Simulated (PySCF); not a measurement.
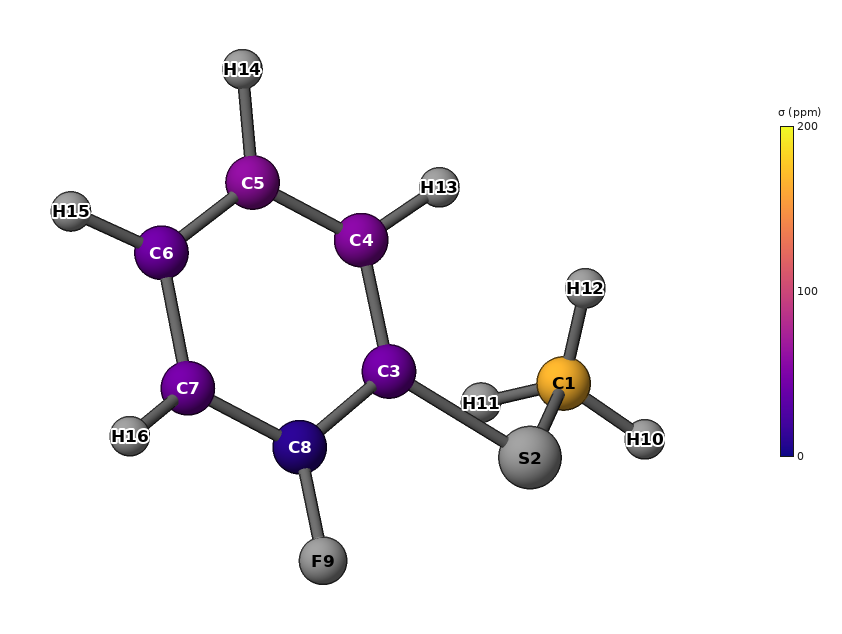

Atoms are coloured by their isotropic NMR shieldings (C only, the others grey). Geometry: a frame of a GFN2-xTB molecular-dynamics simulation, not a minimum. Method: GIAO PBE0/pcSseg-1 NMR shielding, non-relativistic, gas phase (PySCF 2.14.0).

List the isotropic NMR shieldings of the C atoms.

| atom | σ (ppm) |
| --- | --- |
| C1 | 167.7 |
| C3 | 46.1 |
| C4 | 56.9 |
| C5 | 61.1 |
| C6 | 43.8 |
| C7 | 46.3 |
| C8 | 10.5 |

Timing: the PBE0/pcSseg-1 NMR shielding run behind this (16 atoms in its input) took 37 s (wall time) on one thread (processor not recorded).
